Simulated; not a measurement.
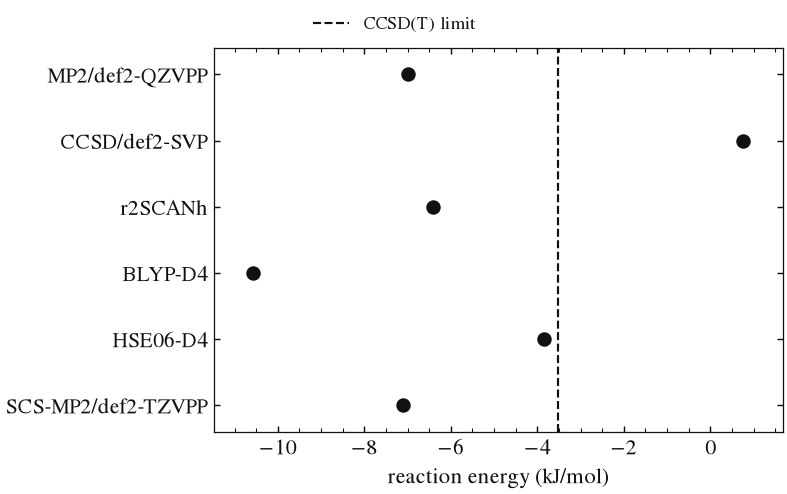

Electronic reaction energy of SiPH₅SO (O[SiH](P)S) + CH₅NS (NCS) → CH₆NPS (NCSP) + SiH₄SO (O[SiH2]S) (SMILES in brackets) at several levels (functionals in def2-TZVPP unless a basis is named), isolated molecules at PBE0-D4 triple-zeta geometries, minima by their frequencies, no zero-point or thermal terms. The line is frozen-core CCSD(T) at the basis limit (MP2 extrapolated from triple and quadruple zeta, plus CCSD(T) less MP2 in a smaller set). No dispersion term is added to r2SCANh. The distance of MP2/def2-QZVPP, CCSD/def2-SVP and SCS-MP2/def2-TZVPP to the limit includes basis error.

Question: What do zero-point energy and temperature add?

Answer: Zero-point change 3.7 kJ/mol; at 298.15 K and 1 bar the CCSD(T) limit plus thermal terms gives an enthalpy of reaction of −1.7 and a free energy of 1.1 kJ/mol (harmonic PBE0-D4 modes, ideal gas).

Question: Which level comes closest to the line (CCSD(T) limit), and which misses most?

Answer: Closest HSE06-D4 (−3.8 kJ/mol), against −3.5 kJ/mol; farthest BLYP-D4 (−10.6 kJ/mol).

Caveats: one conformer of each flexible molecule.
